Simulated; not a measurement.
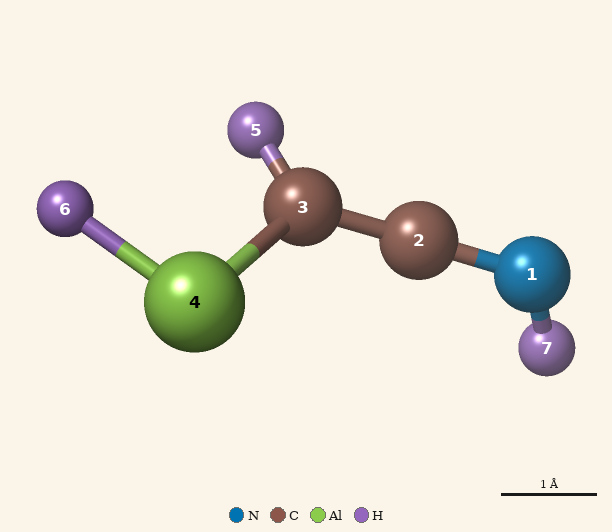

The view is orthographic, and the bar gives the scale. State: charge −1, singlet. Computed geometry: PBE-D4/def2-SVPD optimisation. No frequency run is at hand to confirm it as a minimum.

Give an XYZ file in the frame of the picture: x to the right, y up, z towards the viewer, origin at the mean of the atomic positions.

```xyz
7
C2H3AlN
N    2.13  -0.32  -0.45
C    0.93   0.04  -0.33
C   -0.30   0.40  -0.03
Al  -1.44  -0.61   1.42
H   -0.79   1.21  -0.59
H   -2.81   0.38   1.08
H    2.28  -1.09  -1.11
```

Timing: the calculation behind this (7 atoms in its input) needed 27 s (wall time) on 2 threads of Arm Neoverse V1. The host was shared, so the time is rough. The program was a development build.
